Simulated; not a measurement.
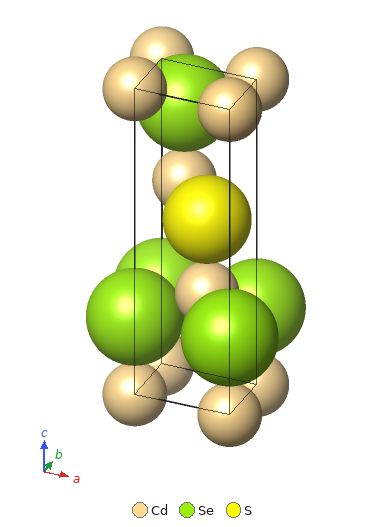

This space-filling model is shown slightly off an axis. The conventional unit cell is outlined; an atom on or near a face, edge or corner is repeated at each equivalent position.

Cd$_{3}$Se$_{2}$S, space group P3m1 (No. 156), a = 4.316 Å, b = 4.316 Å, c = 10.586 Å, α = 90.00°, β = 90.00°, γ = 120.00°. The structure was taken from a structure type filled with these elements by a generator (whether the compound takes this form wasn't checked). Earlier steps of the study may have refined or changed the cell and positions. An electronic-structure calculation with the program was run on it.

This one geometry was computed with an electronic-structure code (DFT, plane waves, PAW) at three levels of theory: LDA, r2SCAN and PBE.

**Which level gives the highest pressure at this volume, and what does that say about its equilibrium volume?**

Highest: PBE (0.0 GPa), which points to the largest equilibrium volume. Lowest, with the smallest volume: LDA (-4.5 GPa). Levels within 0.5 GPa of each other can't be told apart.

**How does the band gap change with the level of theory?**

LDA: a gap of 0.29 eV, direct; PBE: a gap of 0.56 eV, direct; r2SCAN: a gap of 1.02 eV, direct.

**Collect the results in a table.**

| level | cutoff (eV) | k-mesh of the run's cell | gap (eV) | pressure (GPa) |
| --- | --- | --- | --- | --- |
| LDA | 420 | 12×12×4 | 0.29 | -4.5 |
| r2SCAN | 500 | 12×12×4 | 1.02 | -1.5 |
| PBE | 420 | 12×12×4 | 0.56 | 0.0 |

Gaps are taken on the k-mesh, the band path or extra points of each run.

Wall times with 6 atoms in the input: LDA single point, 5 min; PBE single point, 6.9 min; r2SCAN single point, 7.2 min. They ran on one thread of Intel Xeon at 2.7 GHz. Launch command: `dft run input.yaml --threads 1 --pin off --max-ram 2560MiB --backend cpu --events-out ev --progress --plain --runs-dir out`. This isn't a like-for-like benchmark. The hosts were shared, and the program was a development build.
